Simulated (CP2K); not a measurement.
# 2-pyrrolidone: bond lengths and angles

2-pyrrolidone (C₄H₇NO), its geometry optimised with PBE in CP2K. Hydrogen atoms carry no label.

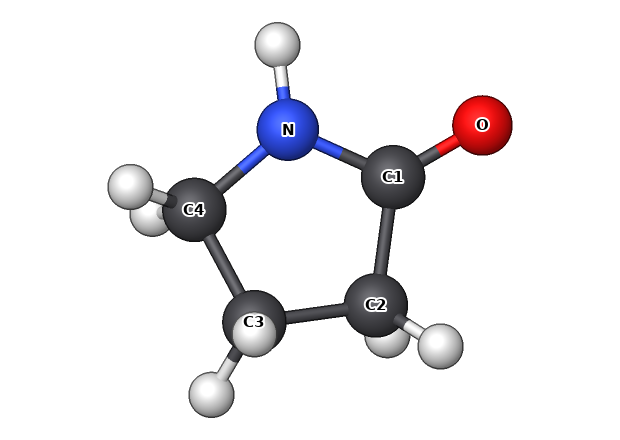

The atoms other than hydrogen don't lie in one plane. Among the bonds without hydrogen the shortest is an O–C bond with 1.231 Å, the longest a C–C bond with 1.546 Å.

| bond | length (Å) |
| --- | --- |
| O–C1 | 1.231 |
| C1–C2 | 1.532 |
| C1–N | 1.378 |
| C2–C3 | 1.537 |
| C3–C4 | 1.546 |
| C4–N | 1.459 |

| angle | degrees |
| --- | --- |
| O–C1–C2 | 127.5 |
| O–C1–N | 126.0 |
| C2–C1–N | 106.5 |
| C1–C2–C3 | 104.7 |
| C2–C3–C4 | 104.3 |
| C3–C4–N | 102.2 |
| C1–N–C4 | 114.9 |

The run (CP2K, relaxation, PBE, C4H7NO, 13 atoms, basis TZV2P-MOLOPT) took 3.8 min on 2 threads of Arm Neoverse V2, shared host.
